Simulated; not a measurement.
**MgH4: from a guess to a relaxed structure**

Where does this trial cell of MgH4 go when cell and atoms are let free?

Method: DFT PBE, scalar-relativistic, plane waves, PAW.

**1. Starting point**

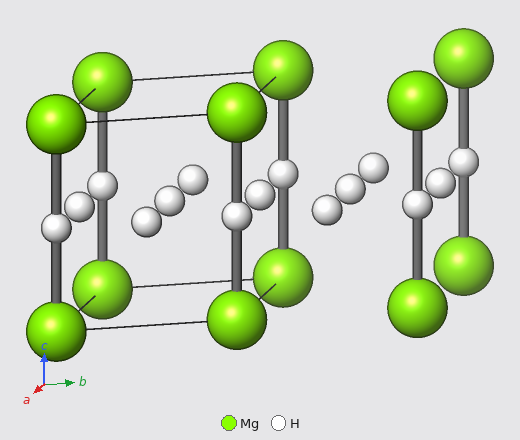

The starting structure, seen slightly off an axis (magnesium green, hydrogen white). 1×2×1 cells are drawn. Atoms on the faces are drawn again on the opposite ones.

As a file:

```cif
data_structure
_symmetry_space_group_name_H-M 'P6/mmm'
_symmetry_Int_Tables_number 191
_cell_length_a 3.6276
_cell_length_b 3.6276
_cell_length_c 4.1164
_cell_angle_alpha 90.000
_cell_angle_beta 90.000
_cell_angle_gamma 120.000
_cell_volume 46.91
loop_
_atom_site_label
_atom_site_type_symbol
_atom_site_symmetry_multiplicity
_atom_site_Wyckoff_symbol
_atom_site_fract_x
_atom_site_fract_y
_atom_site_fract_z
_atom_site_occupancy
Mg1 Mg 1 a 0.00000 0.00000 0.00000 1
H1 H 3 g 0.50000 0.00000 0.50000 1
H2 H 1 b 0.00000 0.00000 0.50000 1
```

A structure generator made this guess: random cell by space group and Wyckoff sites (P6/mmm, No. 191). Its size is a rough estimate.

**2. The guess as it stands, on a coarse mesh**

input.yaml reads:

```yaml
crystal:
  lattice:
    - [3.62764097, 0.0, 0.0]
    - [-1.81382049, 3.14162924, 0.0]
    - [0.0, 0.0, 4.11638706]
  atoms:
    - { symbol: Mg, position: [0.0, 0.0, 0.0] }
    - { symbol: H, position: [0.5, 0.0, 0.5] }
    - { symbol: H, position: [0.0, 0.5, 0.5] }
    - { symbol: H, position: [0.5, 0.5, 0.5] }
    - { symbol: H, position: [0.0, 0.0, 0.5] }
basis:
  ecutwfc: 420
kpoints:
  mp_grid: { grid: [6, 6, 4] }
hamiltonian:
  xc: pbe
scf:
  occupations: { method: gaussian, width: 0.1 }
  lower_state_search: "off"
output:
  forces: true
  stress: true
  eigenvalues: true
```

Started as:

```sh
dft run input.yaml --threads 1 --pin off --max-ram 2048MiB --backend cpu --events-out ev --progress --plain --runs-dir out
```

What it wrote, shortened:

```text
[...]
SCF converged after 6 iterations
Free energy (F): -1982.453148 eV
[...]
E sigma→0 (E₀):  -1982.450855 eV
Entropy (-TS):   -0.004585 eV (-0.917 meV/atom)
Fermi energy:    2.784117 eV
[...]
--- Forces (eV/Å), atoms counted from 1 ---
  atom   1  Mg     0.00000000     0.00000000     0.00000000
  atom   2  H     -0.00000000     0.00000000     0.00000000
  atom   3  H     -0.00000000     0.00000000     0.00000000
  atom   4  H      0.00000000    -0.00000000     0.00000000
  atom   5  H     -0.00000000     0.00000000     0.00000000
[...]
--- Stress (GPa, compression-positive) ---
      -11.567201      -0.000000       0.000000
       -0.000000     -11.567201       0.000000
        0.000000       0.000000     -10.627993
  P = ⅓ Tr σ = -11.2541 GPa (-112.541 kbar)
--- Band table (eV; the first three rows and the last of 21) ---
  k-point 0: bands = ["-73.9801", "-40.7479", "-40.7479", "-40.7069", "-7.0085", "2.5879", "4.2836", "4.8727", "4.9203", "4.9203", "10.1424", "10.1424"]
[...]
```

Run time: 0.6 s. Hardware: 1 thread of AMD EPYC 7R13 (Zen 3), shared host; peak memory 0.32 GiB.

The probe gives pressure -11.3 GPa, largest force 0.00 eV/Å, gap on this mesh none (metal). A guess like this is first relaxed loosely on the coarse mesh.

(Part 1 of 3 ends here.)
